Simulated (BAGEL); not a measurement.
# CH6SeSi (SMILES C[Se][SiH3]): HF/3-21G (density fitting with qzvpp-jkfit)

What is the electronic atomisation energy of CH6SeSi at HF/3-21G (density fitting with qzvpp-jkfit)? 

The calculation is run with BAGEL 1.2.2.

12 further runs of the same task are left out: 12 set aside as unsound or not needed.

### Step 1. Starting point

CH6SeSi: 9 atoms, total charge 0, spin state singlet. SMILES: `C[Se][SiH3]`. The coordinates come from a PBE0-D4/def2-TZVP relaxation.

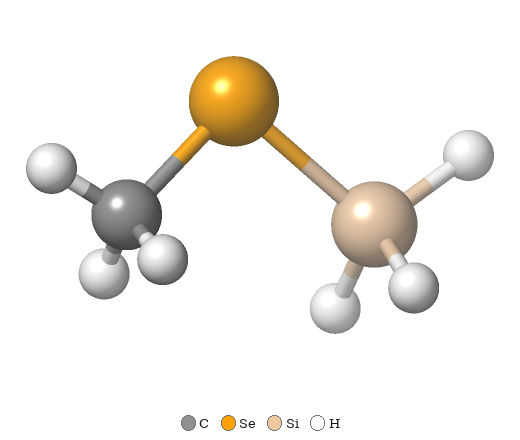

The structure, seen from a chosen angle (carbon grey, selenium orange, silicon light orange, hydrogen white).

### Step 2. The energy at HF/3-21G (density fitting with qzvpp-jkfit)

calc.json reads:

```json
{ "bagel" : [

{
  "title" : "molecule",
  "basis" : "3-21g",
  "df_basis" : "qzvpp-jkfit",
  "angstrom" : true,
  "geometry" : [
    { "atom" : "C", "xyz" : [   -0.668100,    0.984200,   -1.065900 ] },
    { "atom" : "Se", "xyz" : [    1.178300,    0.439400,   -0.707400 ] },
    { "atom" : "Si", "xyz" : [    0.707700,   -0.956900,    1.014600 ] },
    { "atom" : "H", "xyz" : [   -1.267600,    0.121600,   -1.350400 ] },
    { "atom" : "H", "xyz" : [   -0.625200,    1.687600,   -1.895400 ] },
    { "atom" : "H", "xyz" : [   -1.092900,    1.476200,   -0.193100 ] },
    { "atom" : "H", "xyz" : [    2.004900,   -1.515500,    1.468900 ] },
    { "atom" : "H", "xyz" : [   -0.196600,   -2.055300,    0.581100 ] },
    { "atom" : "H", "xyz" : [    0.048100,   -0.227500,    2.130400 ] }
  ]
},
{ "title" : "hf" },
{ "title" : "print", "file" : "orbitals.molden", "orbitals" : true }

]}
```

On the command line:

```console
BAGEL_NUM_THREADS=1 BAGEL calc.json > calc.out
```

Output:

```text
* using 1 threads per process

  ===============================================================
  ===============================================================

  *** Geometry ***

  { "atom" : "C", "xyz" : [     -1.262526,      1.859868,     -2.014259 ] },
  { "atom" : "Se", "xyz" : [      2.226664,      0.830346,     -1.336792 ] },
  { "atom" : "Si", "xyz" : [      1.337359,     -1.808279,      1.917316 ] },
[... 5 lines of this table left out ...]
  { "atom" : "H", "xyz" : [      0.090896,     -0.429913,      4.025873 ] },

  Number of auxiliary basis functions:      577

  Since a DF basis is specified, we compute 2- and 3-index integrals:
    o Being stored without compression. Storage requirement is 0.014 GB

  Number of basis functions:       56
  Number of electrons      :       60

    * METHOD: MOLECULE                             0.46

  *** RHF ***

  === Nuclear Repulsion ===
   254.3932996856

      * DIIS with orbital gradients will be used.

  === RHF iteration (3-21g) ===
      0      -2716.97430873          0.00917969           0.11
      1      -2717.00598114          0.00236041           0.10
      2      -2717.00817149          0.00093908           0.10
[... 7 lines of this table left out ...]
     10      -2717.00845238          0.00000001           0.10
    * SCF iteration converged.

    * Permanent dipole moment:
           (    0.604476,     0.082243,    -0.190635) a.u.

    * METHOD: HF                                   1.38

    * METHOD: PRINT                                0.01

  ===============================================================
```

Run time: 2 s. Hardware: 1 thread of Arm Neoverse N1, shared host; peak memory 0.11 GiB.

### Step 3. The C atom

input.json reads:

```json
{ "bagel" : [

{
  "title" : "molecule",
  "basis" : "3-21g",
  "df_basis" : "qzvpp-jkfit",
  "angstrom" : true,
  "geometry" : [
    { "atom" : "C", "xyz" : [       0.000000,       0.000000,       0.000000 ] }
  ]
},

{ "title" : "uhf", "nopen" : 2 },

{ "title" : "print", "file" : "orbitals.molden", "orbitals" : true }

]}
```

On the command line:

```console
BAGEL_NUM_THREADS=1 BAGEL input.json > input.out
```

Output:

```text
* using 1 threads per process

  ===============================================================
  ===============================================================

  *** Geometry ***

  { "atom" : "C", "xyz" : [      0.000000,      0.000000,      0.000000 ] },

  Number of auxiliary basis functions:       75

  Since a DF basis is specified, we compute 2- and 3-index integrals:
    o Being stored without compression. Storage requirement is 0.000 GB

  Number of basis functions:        9
  Number of electrons      :        6

    * METHOD: MOLECULE                             0.02

  *** Open-shell HF ***

  === Nuclear Repulsion ===
     0.0000000000

      * DIIS with orbital gradients will be used.

  === UHF iteration (3-21g) ===
      0        -37.46717714          0.03032825           0.00
      1        -37.47958348          0.00946890           0.00
      2        -37.48086500          0.00334463           0.00
      3        -37.48107915          0.00007418           0.00
      4        -37.48108020          0.00001671           0.00
      5        -37.48108026          0.00000119           0.00
      6        -37.48108026          0.00000001           0.00
      7        -37.48108026          0.00000002           0.00
      8        -37.48108026          0.00000000           0.00
    * SCF iteration converged.

    * S^2 (UHF) is 2.0010

    * Permanent dipole moment:
           (   -0.000000,    -0.000000,     0.000000) a.u.

    * METHOD: UHF                                  0.03

    * METHOD: PRINT                                0.00

  ===============================================================
```

Run time: 0.2 s. Hardware: 1 thread of Arm Neoverse N1, shared host.

### Step 4. The H atom, same level

job.json reads:

```json
{ "bagel" : [

{
  "title" : "molecule",
  "basis" : "3-21g",
  "df_basis" : "qzvpp-jkfit",
  "angstrom" : true,
  "geometry" : [
    { "atom" : "H", "xyz" : [    0.000000,    0.000000,    0.000000 ] }
  ]
},
{ "title" : "uhf", "nopen" : 1 },
{ "title" : "print", "file" : "orbitals.molden", "orbitals" : true }

]}
```

On the command line:

```console
BAGEL_NUM_THREADS=1 BAGEL job.json > job.out
```

Output:

```text
* using 1 threads per process

  ===============================================================
  ===============================================================

  *** Geometry ***

  { "atom" : "H", "xyz" : [      0.000000,      0.000000,      0.000000 ] },

  Number of auxiliary basis functions:       18

  Since a DF basis is specified, we compute 2- and 3-index integrals:
    o Being stored without compression. Storage requirement is 0.000 GB

  Number of basis functions:        2
  Number of electrons      :        1

    * METHOD: MOLECULE                             0.02

  *** Open-shell HF ***

  === Nuclear Repulsion ===
     0.0000000000

      * DIIS with orbital gradients will be used.

  === UHF iteration (3-21g) ===
      0         -0.48950371          0.09163385           0.00
      1         -0.49554995          0.02860283           0.00
      2         -0.49613575          0.00890675           0.00
      3         -0.49619861          0.00000000           0.00
    * SCF iteration converged.

    * S^2 (UHF) is 0.7500

    * Permanent dipole moment:
           (    0.000000,     0.000000,     0.000000) a.u.

    * METHOD: UHF                                  0.02

    * METHOD: PRINT                                0.00

  ===============================================================
```

Wall time 0.18 s (1 thread of Arm Neoverse N1, shared host).

### Step 5. The Se atom

hf.json reads:

```json
{ "bagel" : [

{
  "title" : "molecule",
  "basis" : "3-21g",
  "df_basis" : "qzvpp-jkfit",
  "angstrom" : true,
  "geometry" : [
    { "atom" : "Se", "xyz" : [       0.000000,       0.000000,       0.000000 ] }
  ]
},

{
  "title" : "uhf",
  "nopen" : 2
},

{
  "title" : "print",
  "file" : "orbitals.molden",
  "orbitals" : true
}

]}
```

Run the same way, it converges to -2388.47102 Eh (log not shown).

### Step 6. The Si atom, same level

input.json reads:

```json
{ "bagel": [

{
  "title": "molecule",
  "basis": "3-21g",
  "df_basis": "qzvpp-jkfit",
  "angstrom": "true",
  "geometry": [
    { "atom": "Si", "xyz": [       0.000000,       0.000000,       0.000000 ] }
  ]
},

{
  "title": "uhf",
  "nopen": 2
},

{
  "title": "print",
  "file": "orbitals.molden",
  "orbitals": "true"
}

]}
```

Run the same way, it converges to -287.34439 Eh (log not shown).

### Step 7. Outcome

At HF/3-21G (density fitting with qzvpp-jkfit):

| quantity | value |
| --- | --- |
| molecule: total energy | -2717.00845 Eh |
| molecule: dipole moment | 1.62 D |
| molecule: HOMO energy | -9.02 eV |
| molecule: LUMO energy | 3.47 eV |
| molecule: HOMO–LUMO gap | 12.50 eV |
| C atom: total energy | -37.48108 Eh |
| C atom: dipole moment | 0.00 D |
| C atom: ⟨S²⟩ | 2.001 |
| H atom: total energy | -0.49620 Eh |
| H atom: dipole moment | 0.00 D |
| H atom: ⟨S²⟩ | 0.750 |
| Se atom: total energy | -2388.47102 Eh |
| Se atom: dipole moment | 0.00 D |
| Se atom: ⟨S²⟩ | 2.000 |
| Si atom: total energy | -287.34439 Eh |
| Si atom: dipole moment | 0.00 D |
| Si atom: ⟨S²⟩ | 2.000 |
| electronic atomisation energy | 19.994 eV |

In words: Taking the molecule apart into free atoms costs 19.99 eV (1929 kJ/mol), before zero-point energy and without spin-orbit coupling. Hartree–Fock lacks the correlation of the bonding pairs, which as a rule makes this value much too low; in minimal bases other errors can mask that. The basis has no polarisation functions, which makes bonds too weak.
